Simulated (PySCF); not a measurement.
## What a change does: NMR shielding calculation on Si3H6ClOF

System: Si3H6ClOF.
Method of the first run: GIAO PBE0/STO-3G NMR shielding, non-relativistic, gas phase (PySCF 2.14.0).

The geometry comes from this level: PBE0-D3(BJ)/def2-SVP. Text and figures count atoms from 1; the logs count them from 0 in places.

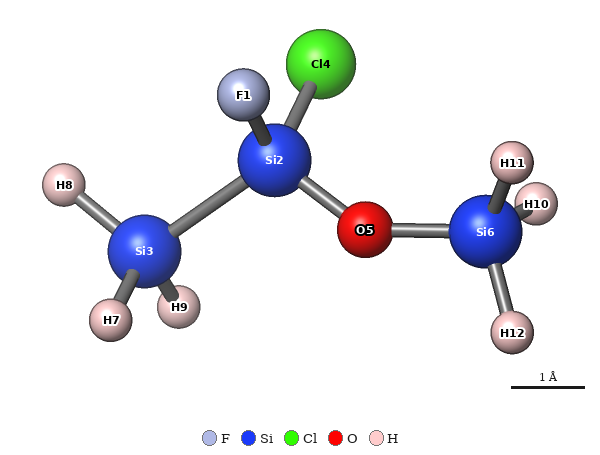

Fig. 1: The structure as given in the input (ball-and-stick view, seen at a tilt; atoms are numbered from 1 in the order of the input). Bond lengths as drawn: Cl–Si 2.06 Å, F–Si 1.62 Å, H–Si 1.49 Å, O–Si 1.63 to 1.67 Å and Si–Si 2.32 Å.

## The input, the first run
```
{"job": {"kind": "nmr", "xc": "PBE0", "basis": "STO-3G", "pop": true}, "charge": 0, "multiplicity": 1}
F     -0.407267     0.590654     2.167495
Si    -0.372878     0.575602     0.549547
Si    -2.462085     0.072886    -0.335729
Cl     0.215369     2.466497    -0.027159
O      0.754050    -0.503846     0.067414
Si     2.397099    -0.729400    -0.155397
H     -2.887919    -1.291137     0.095386
H     -3.452521     1.086960     0.129510
H     -2.348052     0.119757    -1.823348
H      2.913374     0.284210    -1.118588
H      3.105850    -0.595398     1.149197
H      2.584962    -2.099366    -0.703796
```

The first line tells a small driver script what to run in PySCF; the rest is the geometry in Å.

Launched with:
```bash
OMP_NUM_THREADS=1 python <driver script> task.json out
```

Hardware: 1 CPU thread, shared host.

## Output (the first run)
```
coarse grid: 12392 points
cycle   1  E = -1489.1296090211  dE = -2.616e-01  |g| = 7.186e-01  |ddm| = 3.909e+00
cycle   2  E = -1488.9600046295  dE =  1.696e-01  |g| = 1.147e+00  |ddm| = 2.787e+00
cycle   3  E = -1489.3367580199  dE = -3.768e-01  |g| = 1.122e-01  |ddm| = 1.737e+00
cycle   4  E = -1489.3408444127  dE = -4.086e-03  |g| = 5.359e-02  |ddm| = 2.843e-01
cycle   5  E = -1489.3418053025  dE = -9.609e-04  |g| = 1.039e-02  |ddm| = 9.532e-02
cycle   6  E = -1489.3418550296  dE = -4.973e-05  |g| = 8.790e-04  |ddm| = 2.378e-02
cycle   7  E = -1489.3418554500  dE = -4.204e-07  |g| = 2.119e-04  |ddm| = 2.506e-03
final grid: 102568 points
cycle   8  E = -1489.2623167112  dE = -5.981e-07  |g| = 3.174e-03  |ddm| = 9.628e-03
cycle   9  E = -1489.2623140796  dE =  2.632e-06  |g| = 4.271e-03  |ddm| = 1.138e-02
cycle  10  E = -1489.2623200750  dE = -5.995e-06  |g| = 1.613e-04  |ddm| = 6.546e-03
cycle  11  E = -1489.2623200859  dE = -1.092e-08  |g| = 1.482e-05  |ddm| = 3.180e-04
cycle  12  E = -1489.2623200860  dE = -7.276e-11  |g| = 8.254e-06  |ddm| = 4.339e-05
converged SCF energy = -1489.2623200860

GIAO shielding tensors (ppm)
atom      isotropic    diamagn.    paramagn.     s11        s22        s33       span
  0 F      443.551     456.988     -13.438    318.862    463.129    548.662    229.800
  1 Si     511.701     868.870    -357.169    467.740    505.342    562.023     94.283
  2 Si     617.286     870.089    -252.803    614.381    617.197    620.279      5.898
  3 Cl    1138.962    1131.928       7.034   1075.730   1159.794   1181.361    105.631
  4 O      458.211     386.390      71.822    266.299    526.566    581.768    315.468
  5 Si     559.842     867.848    -308.007    510.244    520.341    648.941    138.697
  6 H       30.769      30.865      -0.096     26.581     28.293     37.434     10.853
  7 H       30.718      29.693       1.024     26.462     28.521     37.170     10.708
  8 H       30.708      31.285      -0.577     26.461     28.768     36.894     10.433
  9 H       30.051      31.148      -1.098     25.489     28.721     35.941     10.451
 10 H       30.174      30.684      -0.510     26.001     27.903     36.618     10.617
 11 H       29.889      30.804      -0.915     25.625     27.330     36.712     11.087
```

The input of the second run differs as follows (lines with − go, lines with + come):
```diff
-"basis": "STO-3G"
+"basis": "6-31G"
```

How does the second run compare with the first run?

The total energy of the second run is 10861.5 kcal/mol lower, which measures the change of settings and not a stability. The HOMO goes from −4.86 to −8.86 eV. The LUMO goes from 4.29 to −0.22 eV. The dipole moment goes from 2.66 to 2.27 D. Of all shieldings, the largest change is that of Cl4, by −289.9 ppm. The SCF takes 13 iterations against 12. The basis functions go from 52 to 82.

## Output (the second run)
```
coarse grid: 12392 points
cycle   1  E = -1506.4674307105  dE =  5.676e-01  |g| = 8.884e-01  |ddm| = 3.188e+00
cycle   2  E = -1506.2362596413  dE =  2.312e-01  |g| = 1.439e+00  |ddm| = 2.354e+00
cycle   3  E = -1506.6274226342  dE = -3.912e-01  |g| = 1.344e-01  |ddm| = 1.515e+00
cycle   4  E = -1506.6323750840  dE = -4.952e-03  |g| = 4.767e-02  |ddm| = 2.466e-01
cycle   5  E = -1506.6327885304  dE = -4.134e-04  |g| = 1.873e-02  |ddm| = 5.605e-02
cycle   6  E = -1506.6328606524  dE = -7.212e-05  |g| = 2.552e-03  |ddm| = 2.308e-02
cycle   7  E = -1506.6328626020  dE = -1.950e-06  |g| = 3.355e-04  |ddm| = 4.433e-03
final grid: 102568 points
cycle   8  E = -1506.5712040202  dE = -1.630e-06  |g| = 5.069e-03  |ddm| = 1.109e-02
cycle   9  E = -1506.5711950383  dE =  8.982e-06  |g| = 8.461e-03  |ddm| = 1.151e-02
cycle  10  E = -1506.5712090887  dE = -1.405e-05  |g| = 3.985e-04  |ddm| = 7.404e-03
cycle  11  E = -1506.5712091260  dE = -3.734e-08  |g| = 1.164e-04  |ddm| = 5.669e-04
cycle  12  E = -1506.5712091283  dE = -2.306e-09  |g| = 2.398e-05  |ddm| = 1.479e-04
cycle  13  E = -1506.5712091284  dE = -1.182e-10  |g| = 6.674e-06  |ddm| = 4.032e-05
converged SCF energy = -1506.5712091284

GIAO shielding tensors (ppm)
atom      isotropic    diamagn.    paramagn.     s11        s22        s33       span
  0 F      312.875     471.216    -158.342    250.291    331.301    357.032    106.741
  1 Si     395.249     875.804    -480.555    370.686    392.171    422.891     52.206
  2 Si     523.346     881.983    -358.636    519.052    522.886    528.101      9.049
  3 Cl     849.040    1149.070    -300.030    712.082    808.775   1026.264    314.182
  4 O      283.440     410.976    -127.535    221.883    291.887    336.551    114.668
  5 Si     448.447     878.433    -429.985    405.554    413.788    526.000    120.445
  6 H       29.222      29.520      -0.297     25.325     27.025     35.318      9.992
  7 H       29.307      28.923       0.385     25.471     27.270     35.181      9.710
  8 H       29.269      29.809      -0.539     25.657     27.611     34.540      8.883
  9 H       27.225      28.241      -1.016     22.475     26.479     32.721     10.246
 10 H       27.234      27.930      -0.695     22.662     25.742     33.300     10.638
 11 H       27.313      28.234      -0.920     22.808     25.611     33.520     10.712
```

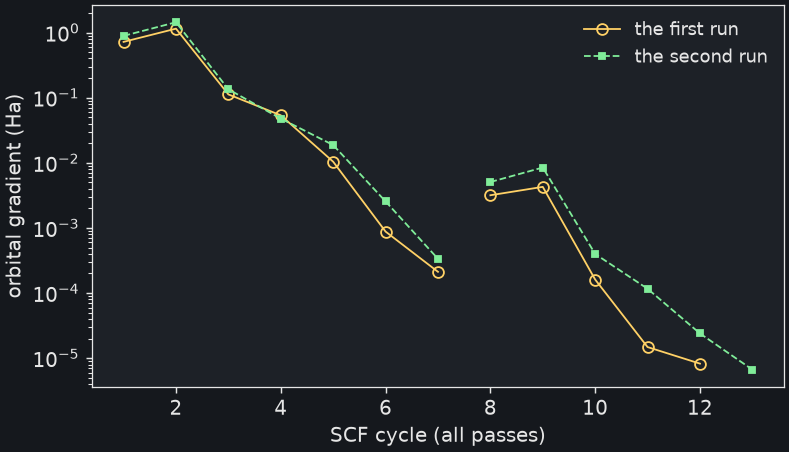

Fig. 2: Convergence of the two runs: orbital gradient against the SCF cycle. A break in a curve parts two SCF passes (coarse and final grid). The first run takes 12 cycles in all, and the second run takes 13.

## The two runs side by side

| quantity | the first run | the second run |
| --- | --- | --- |
| outcome | converged | converged |
| total energy (hartree) | −1489.262320 | −1506.571209 |
| HOMO (eV) | −4.86 | −8.86 |
| LUMO (eV) | 4.29 | −0.22 |
| dipole moment (D) | 2.66 | 2.27 |
| shielding of F1 (ppm) | 443.6 | 312.9 |
| shielding of Si2 (ppm) | 511.7 | 395.2 |
| shielding of Si3 (ppm) | 617.3 | 523.3 |
| shielding of Cl4 (ppm) | 1139.0 | 849.0 |
| shielding of O5 (ppm) | 458.2 | 283.4 |
| shielding of Si6 (ppm) | 559.8 | 448.4 |
| shielding of H11 (ppm) | 30.2 | 27.2 |
| SCF iterations | 12 | 13 |
| basis functions | 52 | 82 |
| wall time (shared host) | 6.9 s | 13 s |

Hardware for the timed runs behind this: one thread of Arm Neoverse N1. The machines were shared with other jobs.
